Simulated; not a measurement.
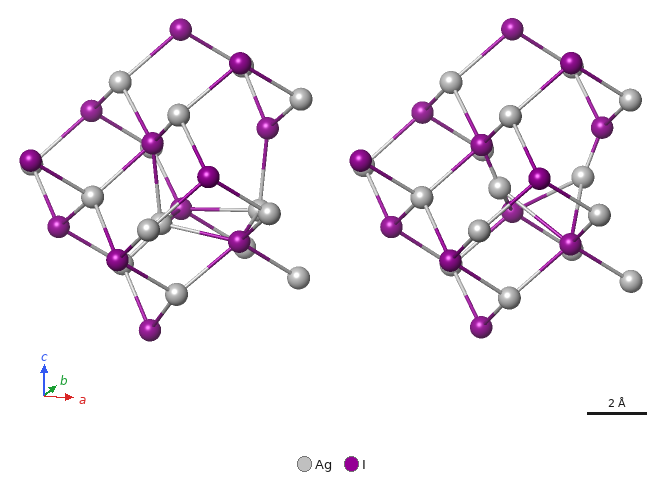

Two geometries of a defect cell of composition Ag₃₃I₃₂, drawn at one scale. One is the start of a relaxation, the other its converged end. Style: ball-and-stick. Shown: the atoms within 5.8 Å of the atom that moves most (axes of the cell of the calculation (origin shifted)), slightly off an axis.

Computed with DFT, PBEsol, PAW, plane waves. Settings: plane-wave cutoff 420 eV; k-point mesh 1 × 1 × 1; mesh shifted by (0.25, 0.25, 0.25); collinear spin; atoms relaxed in a fixed cell; force threshold 0.03 eV/Å; at most 80 steps.

Question: Which geometry has the lower energy?

Answer: The left one is the relaxed one. After 10 geometry steps the energy has fallen by 20.879 eV per cell of the calculation. Largest force component: 47 eV/Å at the start, 0.012 eV/Å at the end. An Ag atom moves most: 1.26 Å roughly along [−1 0 −3]. By element the largest moves are Ag 1.26 Å, I 0.17 Å. The lattice vectors keep their values. Among the contacts that change: Ag–I 1.735 → 2.902 Å, Ag–Ag 4.047 → 2.886 Å, Ag–Ag 4.006 → 2.887 Å, Ag–Ag 3.986 → 2.882 Å. Among the angles between lasting bonds that change: I–Ag–I 132.6° → 99.7°, I–Ag–I 131.8° → 99.8°, I–Ag–I 130.9° → 99.7°.

Timing: the PBEsol relaxation behind this (65 atoms in its input) took 57 s of wall time on one NVIDIA GB300 GPU, with 8 threads of Arm Neoverse V2. The command was `dft run in.yaml --threads 8 --pin off --max-ram 118750MiB --runs-dir r --events-out ev --progress --plain --backend cuda --devices 0,`. The host was shared, so the time is rough. The program was a development build.
